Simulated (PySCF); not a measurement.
C5H7F2NSi

```json
{"atom": "N", "x (Å)": "-2.6611", "y (Å)": "2.2779", "z (Å)": "-0.5502"}
{"atom": "C", "x (Å)": "-1.7549", "y (Å)": "1.6319", "z (Å)": "-0.8105"}
{"atom": "C", "x (Å)": "-0.6033", "y (Å)": "0.8312", "z (Å)": "-1.1298"}
{"atom": "C", "x (Å)": "0.0295", "y (Å)": "0.2285", "z (Å)": "0.1371"}
{"atom": "Si", "x (Å)": "-1.1745", "y (Å)": "-0.9919", "z (Å)": "1.0303"}
{"atom": "C", "x (Å)": "1.2767", "y (Å)": "-0.4903", "z (Å)": "-0.2180"}
{"atom": "F", "x (Å)": "1.1439", "y (Å)": "-1.4034", "z (Å)": "-1.2098"}
{"atom": "C", "x (Å)": "2.4770", "y (Å)": "-0.3763", "z (Å)": "0.3338"}
{"atom": "F", "x (Å)": "2.6992", "y (Å)": "0.5070", "z (Å)": "1.3211"}
{"atom": "H", "x (Å)": "0.1190", "y (Å)": "1.4729", "z (Å)": "-1.6480"}
{"atom": "H", "x (Å)": "-0.9070", "y (Å)": "0.0357", "z (Å)": "-1.8168"}
{"atom": "H", "x (Å)": "0.2986", "y (Å)": "1.0367", "z (Å)": "0.8215"}
{"atom": "H", "x (Å)": "-1.4434", "y (Å)": "-2.0842", "z (Å)": "0.0959"}
{"atom": "H", "x (Å)": "-2.3849", "y (Å)": "-0.2475", "z (Å)": "1.3544"}
{"atom": "H", "x (Å)": "-0.4723", "y (Å)": "-1.4724", "z (Å)": "2.2177"}
{"atom": "H", "x (Å)": "3.3499", "y (Å)": "-0.9467", "z (Å)": "0.0599"}
```

Geometry: GFN2-xTB.

Method: PBE0/pcSseg-1, SCF density, gas phase, non-relativistic (PySCF).

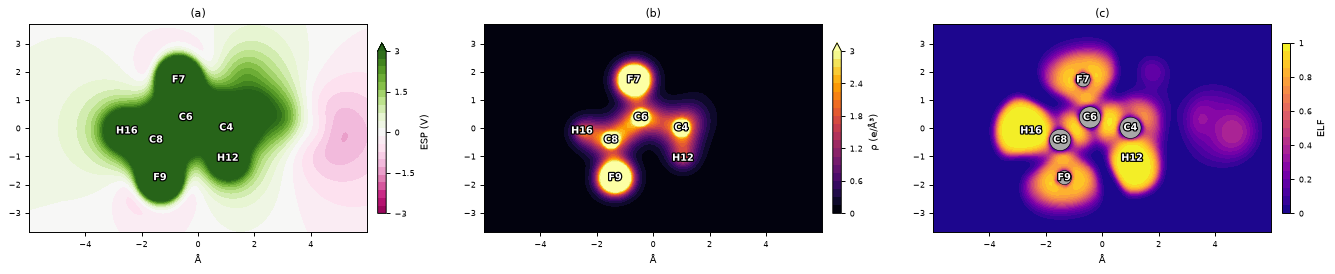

Figure 1. (a) electrostatic potential; (b) total electron density; (c) ELF on the plane of atoms C4, C6 and F7. Grey discs cover the atomic cores in the ELF map.

Question: Interpret the plot.

Answer: Atoms in the plane: C, F and H.
C–C (1.33 Å): the density is about 2.4 e/Å³ at the midpoint; the ELF peaks at about 0.95 between the atoms (a short, multiple covalent bond).
C–F (1.34 Å): ρ at the midpoint is about 2.3 e/Å³; the ELF peaks at about 0.85 between the atoms; a polar covalent bond.
C–H (1.08 Å): ρ at the midpoint is about 2.1 e/Å³; the ELF climbs to about 1 towards the hydrogen, as it does in any bond to H; an ordinary covalent bond to hydrogen.
C–C (1.48 Å): ρ at the midpoint is about 1.8 e/Å³; the ELF peaks at about 0.95 between the atoms: a shared electron pair.
The ELF also peaks beside F9 and F7, away from the bonds: lone-pair regions.
In this plane, outside the dense part of the molecule, the potential is most negative (−1.3 V) near N1, which lies off the plane.

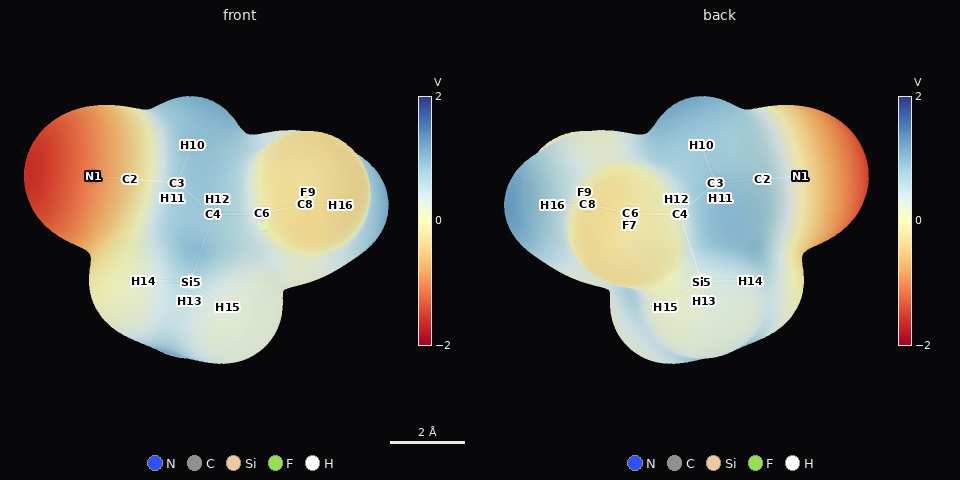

Figure 2. The molecular electrostatic potential painted on the density surface at 0.001 e/bohr³, seen from the front and from behind; the colour scale runs from red (negative) to blue (positive).

Question: Where is the surface potential most negative and most positive?

Answer: The most negative region (about −1.6 V) lies over N1, the most positive (about +1.2 V) over H16. N1 is a likely acceptor of a hydrogen bond.

Timing: the PBE0/pcSseg-1 NMR shielding run behind this (16 atoms in its input) took 82 s of wall time on one thread of Arm Neoverse N1, with a peak memory of 0.86 GiB. The host was shared with other jobs.
